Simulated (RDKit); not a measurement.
# UFF run of BiF3 (bismuth(iii) fluoride)

Aim: the energy of BiF3 (bismuth(iii) fluoride). 

The results are computed with RDKit 2026.09.1.

2 further runs of the same task are left out: 2 set aside as unsound or not needed.

### Step 1. The structure to begin with

The species is BiF3 (4 atoms), meant as a singlet with charge 0. SMILES: `[F][Bi]([F])[F]`. Geometry: a GFN2-xTB relaxation, a rough one for these elements and not checked as a minimum.

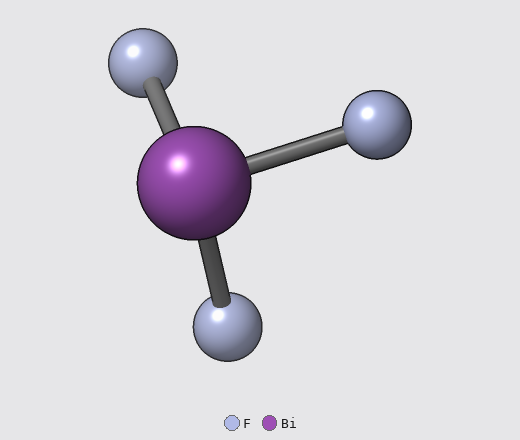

The structure, seen from a chosen angle (fluorine light blue, bismuth purple).

### Step 2. A single-point energy at UFF

mol.sdf

```

     RDKit          3D

  4  3  0  0  0  0  0  0  0  0999 V2000
   -1.3591   -0.7695    0.6998 F   0  0  0  0  0  0  0  0  0  0  0  0
    0.0768    0.6433    0.5255 Bi  0  0  0  0  0  3  0  0  0  0  0  0
    1.5283   -0.7338    0.2334 F   0  0  0  0  0  0  0  0  0  0  0  0
   -0.2461    0.8600   -1.4587 F   0  0  0  0  0  0  0  0  0  0  0  0
  2  1  1  0
  3  2  1  0
  4  2  1  0
M  END
$$$$
```

run.py

```python
# UFF energy with RDKit
import json
import numpy as np
from rdkit import Chem
from rdkit.Chem import AllChem

mol = Chem.MolFromMolFile("mol.sdf", removeHs=False)
symbols = [a.GetSymbol() for a in mol.GetAtoms()]
start = mol.GetConformer().GetPositions().copy()

ff = AllChem.UFFGetMoleculeForceField(mol)
e = ff.CalcEnergy()
g = np.array(ff.CalcGrad()).reshape(-1, 3)
print(f"UFF energy {e:.5f} kcal/mol, gradient norm {np.linalg.norm(g):.4f} kcal/mol/angstrom")
json.dump(dict(symbols=symbols, start=start.tolist(), energy=e, gradient=g.tolist()), open("results.json", "w"))
```

Run with:

```bash
$ python run.py
```

Output:

```text
UFF energy 2.62371 kcal/mol, gradient norm 59.8005 kcal/mol/angstrom
```

Run time: 0.12 s. Hardware: 1 thread of Intel Xeon 6975P-C (Granite Rapids), shared host.

### Step 3. Summary of results

Level: UFF.

| quantity | value |
| --- | --- |
| steric energy (arbitrary zero) | 0.00418 Eh |
| largest force on an atom | 2.019 eV/Å |

What this shows: The largest force is 2.02 eV/Å: the shape isn't a stationary point for this species at this level.
